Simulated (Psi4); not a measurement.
Run report: PH3O2, single-point calculation

The run: single-point calculation of PH3O2, SMILES O=[PH2]O. Method and program: M06-2X/6-31G*, RKS (Psi4 1.11).

The geometry comes from this level: GFN2-xTB.

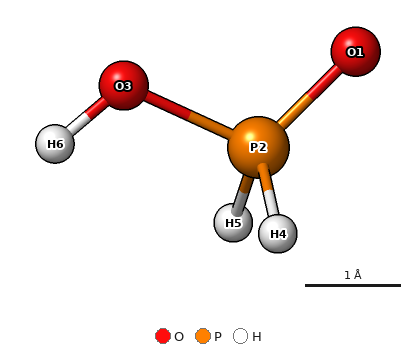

The input geometry (ball-and-stick view, seen at a tilt; atoms are numbered from 1 in the order of the input).

**The input (job.inp)**
```
memory 1600 mb

molecule {
  0 1
  O     -0.54446789    -2.86644997    -1.71692957
  P     -0.30590887    -0.34032078    -0.70193877
  O      1.01187275    -0.34971272     2.01620549
  H     -2.55354912     0.95678723    -0.29600670
  H      1.16439255     1.32932784    -2.09855976
  H      1.22766058     1.27036839     2.79721040
  units au
  symmetry c1
}

set globals {
  basis 6-31G*
  reference rks
  puream true
  scf_type pk
  dft_radial_points 150
  dft_spherical_points 974
}

e, wfn = energy("m06-2x", return_wfn=True)
print_variables()
```

Launch command:
```bash
psi4 -n 1 job.inp job.out
```

**What the program printed**
```
Psi4 1.11 release

   => Loading Basis Set <=

    Name: 6-31G*
    Role: ORBITAL
    Keyword: BASIS

         ---------------------------------------------------------
                                   SCF
                              RKS Reference
                        1 Threads,   1525 MiB Core
         ---------------------------------------------------------

  ==> Geometry <==

    Molecular point group: c1
    Full point group: C1

    Geometry (in Bohr), charge = 0, multiplicity = 1:

       Center              X                  Y                   Z               Mass
    ------------   -----------------  -----------------  -----------------  -----------------
         O           -0.511706812329    -1.981443973241    -1.466138045405    15.994914619570
         P           -0.273147792329     0.544685216759    -0.451147245405    30.973761998420
         O            1.044633827671     0.535293276759     2.266997014595    15.994914619570
         H           -2.520788042329     1.841793226759    -0.045215175405     1.007825032230
         H            1.197153627671     2.214333836759    -1.847768235405     1.007825032230
         H            1.260421657671     2.155374386759     3.048001924595     1.007825032230

  Running in c1 symmetry.

  Rotational constants: A =      0.99113  B =      0.29132  C =      0.24076 [cm^-1]
  Rotational constants: A =  29713.37886  B =   8733.52334  C =   7217.87212 [MHz]
  Nuclear repulsion =  125.548169897646829

  Charge       = 0
  Multiplicity = 1
  Electrons    = 34
  Nalpha       = 17
  Nbeta        = 17

  ==> Algorithm <==

  SCF Algorithm Type is PK.
  DIIS enabled.
  MOM disabled.
  Fractional occupation disabled.
  Guess Type is SAD.
  Energy threshold   = 1.00e-06
  Density threshold  = 1.00e-06
  Integral threshold = 1.00e-12

  ==> Primary Basis <==

  Basis Set: 6-31G*
    Blend: 6-31G*
    Number of shells: 26
    Number of basis functions: 52
    Number of Cartesian functions: 55
    Spherical Harmonics?: true
    Max angular momentum: 2

  ==> DFT Potential <==

   => LibXC <=

    Version 7.1.2

   => Composite Functional: M06-2X <=

    Deriv               =              1
    GGA                 =           TRUE
    Meta                =           TRUE

    Exchange Hybrid     =           TRUE
    MP2 Hybrid          =          FALSE

   => Exchange Functionals <=

    1.0000   XC_HYB_MGGA_X_M06_2X

   => Exact (HF) Exchange <=

    0.5400               HF

   => Correlation Functionals <=

    1.0000   XC_MGGA_C_M06_2X

   => LibXC Density Thresholds  <==

    XC_MGGA_C_M06_2X:  1.00E-12
    XC_HYB_MGGA_X_M06_2X:  1.00E-15

   => Molecular Quadrature <=

    Radial Scheme          =       TREUTLER
    Pruning Scheme         =           NONE
    Nuclear Scheme         =       TREUTLER

    Blocking Scheme        =         OCTREE
    BS radius alpha        =              1
    Pruning alpha          =              1
    Radial Points          =            150
    Spherical Points       =            974
    Total Points           =         831557
    Total Blocks           =           5620
    Max Points             =            256
    Max Functions          =             51
    Weights Tolerance      =       1.00E-15

  ==> Integral Setup <==

  Using in-core PK algorithm.
   Calculation information:
      Number of atoms:                   6
      Number of AO shells:              26
      Number of primitives:             69
      Number of atomic orbitals:        55
      Number of basis functions:        52

      Integral cutoff                 1.00e-12
      Number of threads:                 1

  Performing in-core PK
  Using 1900262 doubles for integral storage.
  We computed 60272 shell quartets total.
  Whereas there are 61776 unique shell quartets.

  ==> DiskJK: Disk-Based J/K Matrices <==

    J tasked:                  Yes
    K tasked:                  Yes
    wK tasked:                  No
    Memory [MiB]:               55
    Schwarz Cutoff:          1E-12

  Cached 33.3% of DFT collocation blocks in 0.905 [GiB].

  Minimum eigenvalue in the overlap matrix is 1.5896349676E-02.
  Reciprocal condition number of the overlap matrix is 3.9334187979E-03.
    Using symmetric orthogonalization.

  ==> Pre-Iterations <==

  SCF Guess: Superposition of Atomic Densities via on-the-fly atomic UHF (no occupation information).

   -------------------------
    Irrep   Nso     Nmo
   -------------------------
     A         52      52
   -------------------------
    Total      52      52
   -------------------------

  ==> Iterations <==

                        Total Energy        Delta E     RMS |[F,P]|

   @RKS iter SAD:  -493.30441680888492   -4.93304e+02   0.00000e+00
   @RKS iter   1:  -493.27926165632056    2.51552e-02   1.40301e-02 ADIIS/DIIS
   @RKS iter   2:  -493.06209963505660    2.17162e-01   2.02005e-02 ADIIS/DIIS
   @RKS iter   3:  -493.49257607720574   -4.30476e-01   1.94279e-03 ADIIS/DIIS
   @RKS iter   4:  -493.49567312594650   -3.09705e-03   9.14717e-04 ADIIS/DIIS
   @RKS iter   5:  -493.49649829903467   -8.25173e-04   1.01616e-04 ADIIS/DIIS
   @RKS iter   6:  -493.49651248823790   -1.41892e-05   2.57058e-05 DIIS
   @RKS iter   7:  -493.49651341890552   -9.30668e-07   2.44370e-06 DIIS
   @RKS iter   8:  -493.49651343471868   -1.58132e-08   6.88059e-07 DIIS
  Energy and wave function converged.

  ==> Post-Iterations <==

   Electrons on quadrature grid:
      Ntotal   =   33.9999999836 ; deviation = -1.643e-08

    Orbital Energies [Eh]
    ---------------------

    Doubly Occupied:

       1A    -78.136155     2A    -19.675916     3A    -19.591827
       4A     -6.946160     5A     -5.061607     6A     -5.059789
       7A     -5.059690     8A     -1.192276     9A     -1.091693
      10A     -0.733536    11A     -0.635140    12A     -0.553268
      13A     -0.490745    14A     -0.450046    15A     -0.425229
      16A     -0.373973    17A     -0.355210

    Virtual:

      18A      0.072381    19A      0.102804    20A      0.137776
      21A      0.153709    22A      0.187262    23A      0.290558
      24A      0.335924    25A      0.386111    26A      0.471625
      27A      0.659533    28A      0.662493    29A      0.702268
      30A      0.775432    31A      0.894933    32A      0.940294
      33A      1.009328    34A      1.045825    35A      1.112927
      36A      1.176851    37A      1.188412    38A      1.229663
      39A      1.234899    40A      1.362528    41A      1.454190
      42A      1.614022    43A      1.770193    44A      1.846572
      45A      1.888043    46A      1.913913    47A      1.999582
      48A      2.165831    49A      2.202962    50A      2.472774
      51A      2.632395    52A      2.904180

    Final Occupation by Irrep:
              A
    DOCC [    17 ]
    NA   [    17 ]
    NB   [    17 ]

  @RKS Final Energy:  -493.49651343471868

   => Energetics <=

    Nuclear Repulsion Energy =            125.5481698976468294
    One-Electron Energy =                -930.1715143889398405
    Two-Electron Energy =                 330.9830494848781655
    DFT Exchange-Correlation Energy =     -19.8562184283038867
    Empirical Dispersion Energy =           0.0000000000000000
    VV10 Nonlocal Energy =                  0.0000000000000000
    Total Energy =                       -493.4965134347186790

Computation Completed

Properties will be evaluated at   0.000000,   0.000000,   0.000000 [a0]

Properties computed using the SCF density matrix

 Multipole Moments:

 ------------------------------------------------------------------------------------
     Multipole            Electronic (a.u.)      Nuclear  (a.u.)        Total (a.u.)
 ------------------------------------------------------------------------------------

 L = 1.  Multiply by 2.5417464519 to convert [e a0] to [Debye]
 Dipole X            :         -0.0386446            0.1029865            0.0643419
 Dipole Y            :         -0.8846306            2.8125741            1.9279436
 Dipole Z            :         -0.2629424            0.7946816            0.5317392
 Magnitude           :                                                    2.0009630

 ------------------------------------------------------------------------------------

	total time  =         27 seconds =       0.45 minutes

  Variable Map:
  ----------------------------------------------------------------------------
  "CURRENT ENERGY"              =>    -493.496513434719
  "CURRENT REFERENCE ENERGY"    =>    -493.496513434719
  "DD SOLVATION ENERGY"         =>       0.000000000000
  "DFT FUNCTIONAL TOTAL ENERGY" =>    -493.496513434719
  "DFT TOTAL ENERGY"            =>    -493.496513434719
  "DFT VV10 ENERGY"             =>       0.000000000000
  "DFT XC ENERGY"               =>     -19.856218428304
  "GRID ELECTRONS ALPHA"        =>      16.999999991785
  "GRID ELECTRONS BETA"         =>      16.999999991785
  "GRID ELECTRONS TOTAL"        =>      33.999999983569
  "NUCLEAR REPULSION ENERGY"    =>     125.548169897647
  "ONE-ELECTRON ENERGY"         =>    -930.171514388940
  "PCM POLARIZATION ENERGY"     =>       0.000000000000
  "PE ENERGY"                   =>       0.000000000000
  "SCF ITERATION ENERGY"        =>    -493.496513434719
  "SCF ITERATIONS"              =>       8.000000000000
  "SCF TOTAL ENERGY"            =>    -493.496513434719
  "TWO-ELECTRON ENERGY"         =>     330.983049484878
  "XC GRID RADIAL POINTS"       =>     150.000000000000
  "XC GRID SPHERICAL POINTS"    =>     974.000000000000
  "XC GRID TOTAL POINTS"        =>  831557.000000000000

  Array Variable Map:
  ----------------------------------------------------------------------------
  "CURRENT DIPOLE"              =>       0.064341855819 ... 0.531739228769 1 by 3
  "SCF DIPOLE"                  =>       0.064341855819 ... 0.531739228769 1 by 3
  "SCF TOTAL ENERGIES"          =>    -493.304416808885 ... -493.496513434719 1 by 9

    Psi4 run time: 0:00:26.32
```

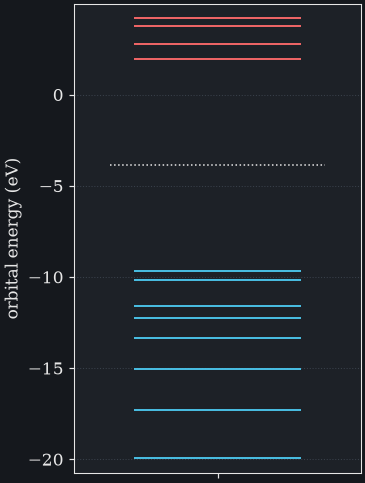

Orbital energies near the frontier; the dotted line parts filled from empty levels, and levels within 0.02 eV of each other stand side by side. Highest filled −9.67 eV, lowest empty 1.97 eV, 11.64 eV apart.

**Summary**

```csv
quantity,value
outcome,converged
total energy,−493.496513 hartree
basis functions,52
HOMO,−9.67 eV
LUMO,1.97 eV
dipole moment,5.09 D
hardware,"1 thread of Intel Xeon (Sapphire Rapids), 16 GiB of memory available, shared host"
wall time,28 s
peak memory,1.2 GiB
```
